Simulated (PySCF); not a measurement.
# SbH2I (SMILES [H][Sb]([H])[I]) at 6 levels

Aim: a comparison of 6 runs (B3LYP/STO-3G, SVWN5/STO-3G, r2SCAN/STO-3G, BCCD(T)/STO-3G, CCSDT(Q)/STO-3G, CISD/STO-3G) of SbH2I. 

Program for the calculation: PySCF 2.14.0.

2 further runs of the same task are left out: 2 set aside as unsound or not needed.

## (1) The structure to begin with

The species is SbH2I (4 atoms), meant as a singlet with charge 0. As SMILES, `[H][Sb]([H])[I]`. Geometry: a GFN2-xTB relaxation, a rough one for these elements and not checked as a minimum.

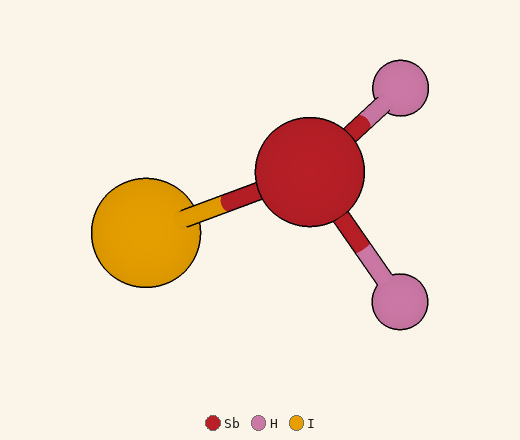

Viewed from a chosen angle; antimony red, hydrogen pink, iodine amber.

## (2) A single-point energy at B3LYP/STO-3G (run 1)

Contents of input.py:

```python
from pyscf import gto, dft

system = gto.Mole()
system.atom = [
    ('Sb', (0.103120, 0.190920, 0.878310)),
    ('H', (1.480610, 0.166700, -0.122450)),
    ('H', (-0.544890, 1.386340, -0.146150)),
    ('I', (-1.038840, -1.743960, -0.609710)),
]
system.verbose = 3
system.basis = 'sto-3g'
system.charge = 0
system.max_memory = 1860
system.build()

mf = dft.RKS(system, xc='b3lyp')
mf.conv_tol = 1e-10
mf.grids.level = 5
mf.kernel()
if not mf.converged:
    mf = mf.newton().run(mf.mo_coeff, mf.mo_occ)

energy = mf.e_tot
print(f'total energy: {energy:.8f} hartree')
```

Run with:

```
OMP_NUM_THREADS=1 python input.py
```

Output:

```text
converged SCF energy = -13107.4998562628
total energy: -13107.49985626 hartree
```

It took 3.6 s on 1 thread of Arm Neoverse V1, shared host; peak memory 0.3 GiB.

## (3) A single-point energy at SVWN5/STO-3G (run 2)

Contents of calc.py:

```python
# SbH2I
from pyscf import gto, dft

system = gto.M(
    atom=[
    ('Sb', (0.103120, 0.190920, 0.878310)),
    ('H', (1.480610, 0.166700, -0.122450)),
    ('H', (-0.544890, 1.386340, -0.146150)),
    ('I', (-1.038840, -1.743960, -0.609710)),
],
    max_memory=1860,
    verbose=3,
    basis='sto-3g',
    spin=0,
)

mf = dft.RKS(system)
mf.xc = 'svwn'
mf.grids.level = 5
mf.conv_tol = 1e-10
mf.kernel()
if not mf.converged:
    mf = mf.newton().run(mf.mo_coeff, mf.mo_occ)

e_tot = mf.e_tot
print(f'total energy: {e_tot:.8f} hartree')
```

Run with:

```
OMP_NUM_THREADS=1 python calc.py
```

Output:

```text
converged SCF energy = -13095.4825129048
total energy: -13095.48251290 hartree
```

Wall time 2.9 s (1 thread of Arm Neoverse V1, shared host); peak memory 0.18 GiB.

Runs 3 to 5 aren't shown in full; the table further down has their settings and results.

## (4) The energy at CISD/STO-3G (run 6)

Contents of run.py:

```python
from pyscf import gto, scf, ci

mol = gto.Mole()
mol.atom = '''
Sb     0.103120     0.190920     0.878310
H      1.480610     0.166700    -0.122450
H     -0.544890     1.386340    -0.146150
I     -1.038840    -1.743960    -0.609710
'''
mol.spin = 0
mol.verbose = 3
mol.charge = 0
mol.basis = 'sto-3g'
mol.max_memory = 1860
mol.build()

myscf = scf.RHF(mol)
myscf.conv_tol = 1e-10
myscf.kernel()
if not myscf.converged:
    myscf = myscf.newton().run(myscf.mo_coeff, myscf.mo_occ)

cisd = ci.CISD(myscf, frozen=36)
cisd.kernel()
e_final = cisd.e_tot
print('Final energy', e_final)
```

Run with:

```
OMP_NUM_THREADS=1 python run.py
```

Output:

```text
converged SCF energy = -13103.2517315917
E(RCISD) = -13103.30384631772  E_corr = -0.05211472597655237
Final energy -13103.303846317716
```

It took 1.2 s on 1 thread of Arm Neoverse V1, shared host; peak memory 0.12 GiB.

## (5) All runs side by side

```
run            level  integration grid  frozen core orbitals    energy (Eh)  dipole moment (D) of the reference  HOMO energy (eV)  LUMO energy (eV)  wall time
  1     B3LYP/STO-3G                 5                     –  -13107.499856                                2.02             -4.33              1.38      3.6 s
  2     SVWN5/STO-3G                 5                     –  -13095.482513                                2.13             -3.48              0.50      2.9 s
  3    r2SCAN/STO-3G                 5                     –  -13107.870963                                2.04             -3.70              0.86      6.6 s
  4   BCCD(T)/STO-3G                 –                    36  -13103.305823                                   –                 –                 –      1.9 s
  5  CCSDT(Q)/STO-3G                 –                    36  -13103.305928                                2.36             -6.81              5.40       20 s
  6      CISD/STO-3G                 –                    36  -13103.303846                                2.36             -6.81              5.40      1.2 s
```

## (6) Results

| quantity | value |
| --- | --- |
| run 6: total energy | -13103.30385 Eh |
| run 6: dipole moment (Hartree–Fock density) | 2.36 D |
| run 6: HOMO energy (Hartree–Fock orbitals) | -6.81 eV |
| run 6: LUMO energy (Hartree–Fock orbitals) | 5.40 eV |
| run 6: HOMO–LUMO gap (Hartree–Fock orbitals) | 12.20 eV |
| run 6: correlation energy (36 core orbitals frozen) | -52.1 mEh |

**Reading.** Over runs 1, 2, 3 the dipole moment (its size) runs from 2.02 D (B3LYP/STO-3G) to 2.13 D (SVWN5/STO-3G). Over runs 1, 2, 3 the HOMO–LUMO gap runs from 3.98 eV (SVWN5/STO-3G) to 5.71 eV (B3LYP/STO-3G). Totals of different functionals can't be ranked against each other. In runs 1, 2, 3, 4, 5, 6 the basis is minimal, so the values are rough. In runs 1, 2, 3, 4, 5, 6 relativity is left out where basis or elements ask for it. All runs together took 36 s, the longest 20 s.
